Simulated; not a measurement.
# ThP: what the fields show

Input

```
crystal:
  lattice:
    - [0.0, 2.9282207255, 2.9282207255]
    - [2.9282207255, 0.0, 2.9282207255]
    - [2.9282207255, 2.9282207255, 0.0]
  atoms:
    - { symbol: Th, position: [0.5, 0.5, 0.5] }
    - { symbol: P, position: [0.0, 0.0, 0.0] }
basis:
  ecutwfc: 420
kpoints:
  mp_grid: { grid: [14, 14, 14] }
hamiltonian:
  xc: pbe
scf:
  occupations: { method: gaussian, width: 0.15 }
output:
  forces: true
  stress: true
  eigenvalues: true
  write_density: true
  write_potential: true
  elf: true
  volumetric_format: npy
```

Run with:

```sh
dft run input.yaml --threads 2 --pin off --max-ram 5120MiB --backend cpu --events-out ev --progress --plain --runs-dir out
```

Below, planes, directions and counts refer to the conventional cell (a = 5.86 Å, b = 5.86 Å, c = 5.86 Å, α = 90.00°, β = 90.00°, γ = 90.00°).

Space group Fm-3m; a generated structure, not necessarily the stable one; built by placing these elements on a known structure type; computed without spin polarisation.

These are results of DFT PBE, scalar-relativistic, plane waves, PAW, not measurements.

The density is the valence pseudo-density of a PAW calculation; it isn't the true density close to the nuclei.

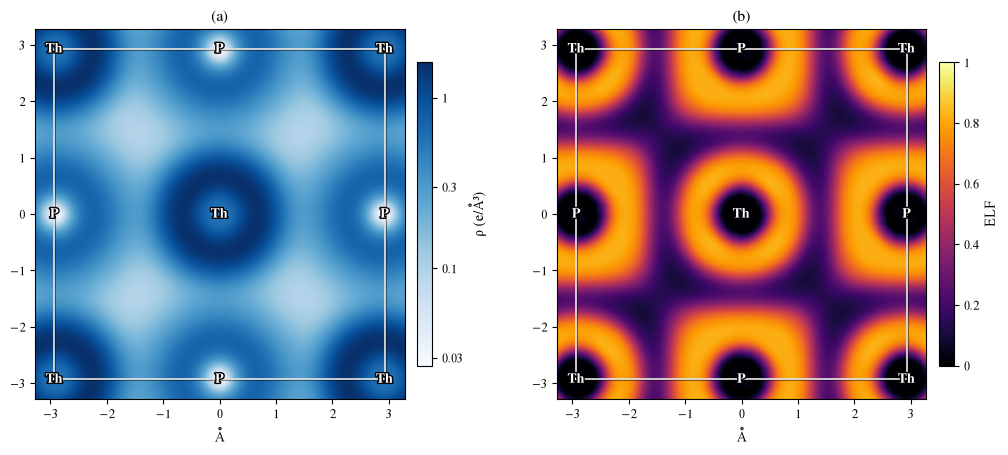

Figure 1. (a) valence electron density; (b) electron localisation function on the (100) plane of the conventional cell.

### Interpret the plot.

- The plane passes through Th and P nuclei.
- Th–P (2.93 Å): ρ is about 0.3 e/Å³ halfway; the ELF peaks at about 0.80 in the valence shell of P, 0.9 Å from its nucleus, and drops to about 0.25 between the two atoms.
- Between the atoms the lowest density in this plane is 0.09 e/Å³.
- The features right at Th lie inside the PAW spheres, where the map follows smoothed inner orbitals and isn't to be read closely.

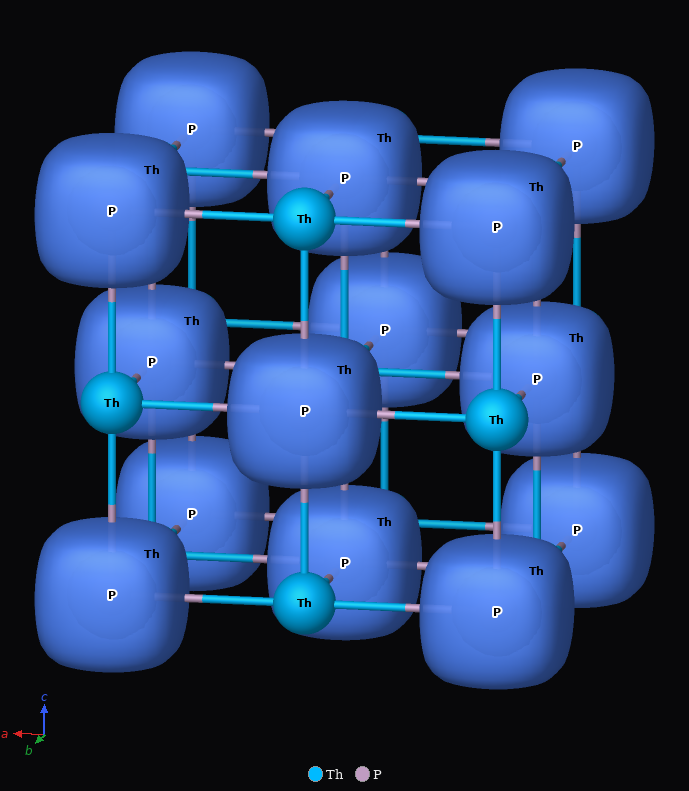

Figure 2. Isosurface of the electron localisation function at 0.7 (blue), seen at an oblique angle. Only the valence region is drawn (cores and ρ < 0.01 e/Å³ removed). Sticks mark near contacts.

### Where are the electrons localised?

The ELF exceeds this value in four regions wrapped around P (the valence shell of each), counted in one cell of 8 atoms. Any copies at cell faces, edges or corners count once.

### Does the calculation give a band gap?

It is gapless in this calculation (a metal or semimetal).

The PBE single point behind this (2 atoms in its input) took 1.8 s on 2 threads of AMD EPYC 9R14 (Zen 4), with a peak memory of 0.44 GiB. The host was shared, so the time is rough. The program was a development build.
